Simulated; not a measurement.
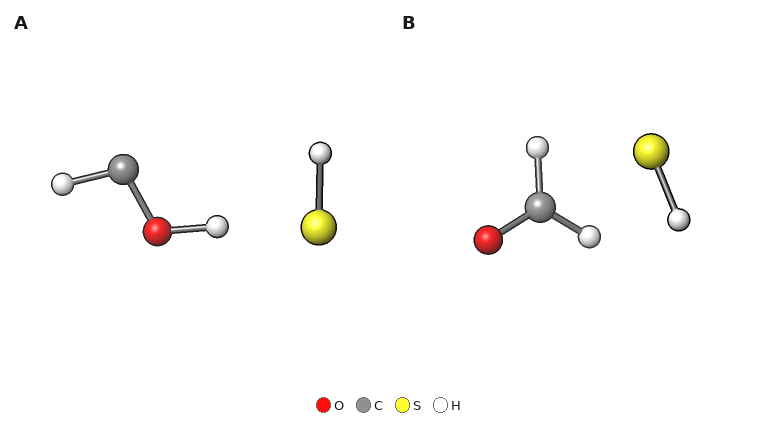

2 stationary structures of one formula. State: charge −1, singlet. Geometries: PBE0-D4/def2-TZVPD. Electronic energies: ωB97M-V/def2-TZVPPD, without zero-point energy. No frequency run is at hand to confirm each as a minimum.

Which structure is the most stable?

Answer. B is lowest (C1); A lies 36.3 kcal/mol above it (Cs).

Give E(B) − E(A) in kcal/mol at these levels too: r2SCAN-D4/def2-TZVPPD; PBE-D4/def2-TZVPPD; B3LYP-D4/def2-TZVPPD; ωB97M-V/def2-TZVPPD; PBE0-D4/def2-TZVPPD; PBE0-D4/def2-TZVPD; RHF-CCSD(T) (frozen core)/def2-TZVPPD.

| level | E(B) − E(A) (kcal/mol) |
| --- | --- |
| r2SCAN-D4/def2-TZVPPD | −41.1 |
| PBE-D4/def2-TZVPPD | −40.6 |
| B3LYP-D4/def2-TZVPPD | −39.8 |
| ωB97M-V/def2-TZVPPD | −36.3 |
| PBE0-D4/def2-TZVPPD | −39.6 |
| PBE0-D4/def2-TZVPD | −40.0 |
| RHF-CCSD(T) (frozen core)/def2-TZVPPD | −37.1 |

Cost: 14 timed runs behind this (inputs of 6 atoms) took 1.5 to 34 s of wall time each (median 3.3 s), on 2 threads of Arm Neoverse V2. The hosts were shared, so the times are rough. The program was a development build.
